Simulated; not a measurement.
# H$_{2}$O$_{2}$Si···NH$_{3}$: what the fields show

Input

```
crystal:
  periodic: [false, false, false]
  atoms:
    - {symbol: Si, position_ang: [-1.168759, 0.023879, -0.009666]}
    - {symbol: N, position_ang: [0.641353, -1.061695, -0.112360]}
    - {symbol: H, position_ang: [0.652757, -1.893173, 0.467729]}
    - {symbol: O, position_ang: [-0.430418, 1.029178, 1.153547]}
    - {symbol: O, position_ang: [-0.728270, 0.875142, -1.391699]}
    - {symbol: H, position_ang: [1.367194, -0.426222, 0.208772]}
    - {symbol: H, position_ang: [0.827214, -1.323259, -1.074770]}
    - {symbol: H, position_ang: [-0.928435, 1.096222, 1.969099]}
    - {symbol: H, position_ang: [-0.232636, 1.680028, -1.210552]}
basis:
  gaussian: {orbitals: def2-TZVPP}
hamiltonian: {xc: pbe0, dispersion: d4}
output: {orbitals: {seedname: orbitals}}
```

Launched as:

```sh
dft run in.yaml --threads 4 --pin off --events-out ev --progress --plain --max-ram 9574MiB
```

The product side of a reaction path; geometry: PBE0-D4/def2-TZVP.

These are results of RKS PBE0-D4/def2-TZVPP, not measurements.

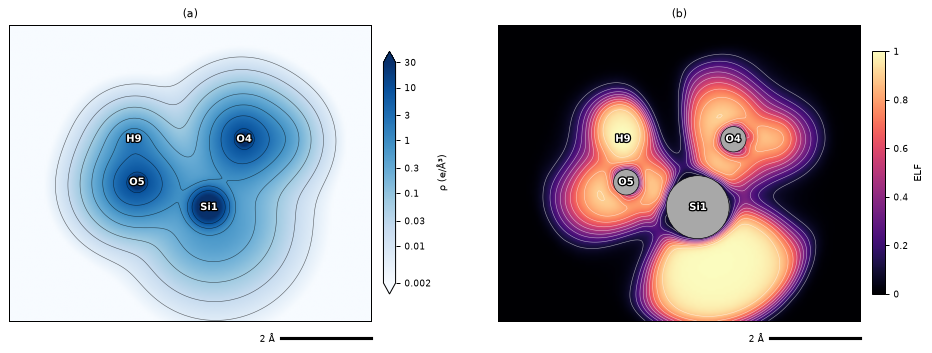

Figure 1. (a) total electron density; (b) electron localisation function on the plane of atoms Si1, O5 and H9. Grey discs cover the atomic cores in the ELF map.

> Interpret the plot.

- The plane passes through Si, O and H nuclei.
- Si–O (1.68 Å): the density is about 1.1 e/Å³ at the midpoint; the ELF peaks at about 0.90 between the atoms: a shared but strongly polarised pair.
- O–H (0.96 Å): ρ at the midpoint is about 3.7 e/Å³; the ELF climbs to about 1 towards the hydrogen, as it does in any bond to H; an ordinary covalent bond to hydrogen.
- The ELF also peaks beside Si1, O5 and O4, away from the bonds: lone-pair regions.

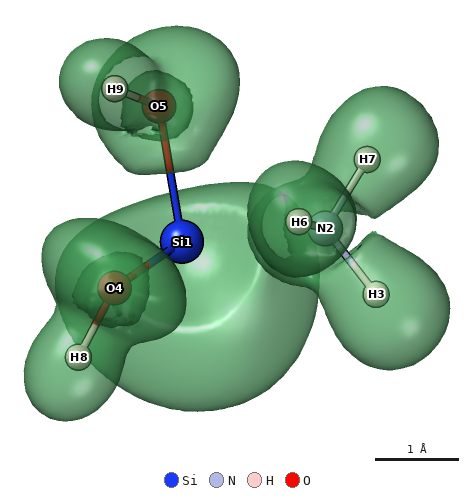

Figure 2. Isosurface of the ELF at 0.75 (green), seen at a tilt. Core shells and regions of very low density are left out.

> Identify the bonds, lone pairs and shells in this picture.

The surface consists of one lobe on Si, pointing away from the bonds (lone pairs), one joined region spread over several atoms (H, N), in which their bonds and any lone pairs are merged and two joined regions spread over several atoms (H, O), in which their bonds and any lone pairs are merged.


Si1···N2 (2.11 Å): the ELF peaks at about 0.95 in the valence shell of N, 0.7 Å from its nucleus, and is about 0.75 at the midpoint.

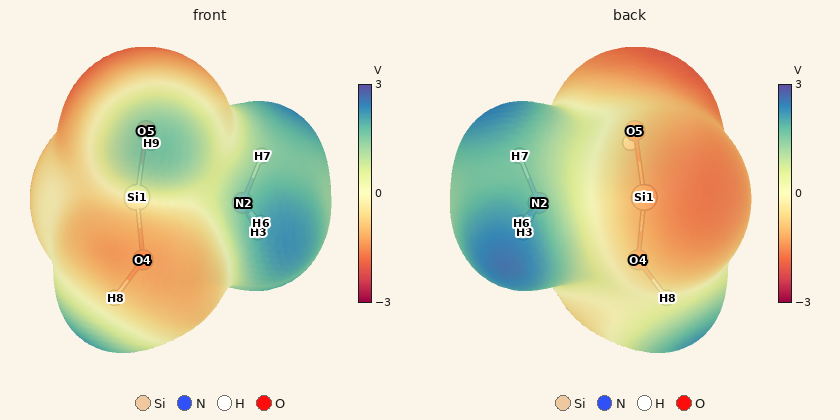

Figure 3. The electrostatic potential painted on the density surface at 0.002 e/bohr³, seen from the front and from behind; red is negative and blue positive.

> Describe the electrostatic potential map.

The most negative region (about −1.9 V) lies over O5, the most positive (about +2.5 V) over H3. O5 is a likely acceptor of a hydrogen bond.

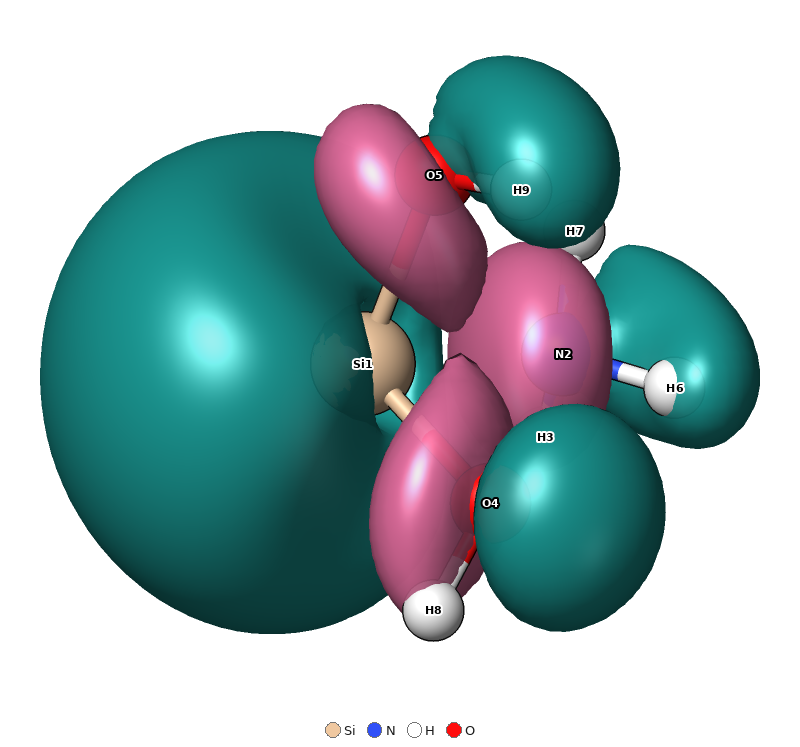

Figure 4. The HOMO at ±0.06 Å⁻³ᐟ² (teal and pink are the two phases), seen at an oblique angle.

> Where does this orbital lie, and at what energy?

Its weight (Hirshfeld) is mainly on Si1 (about 70 %), O4 (about 10 %), N2 (about 5 %) and O5 (about 5 %). Its energy is −5.44 eV.

Cost: the PBE0-D4/def2-TZVPP run behind this (9 atoms in its input) took 2.4 s (wall time) on 4 threads of Intel Xeon at 2.7 GHz. The host was shared with other jobs. The program was a development build.
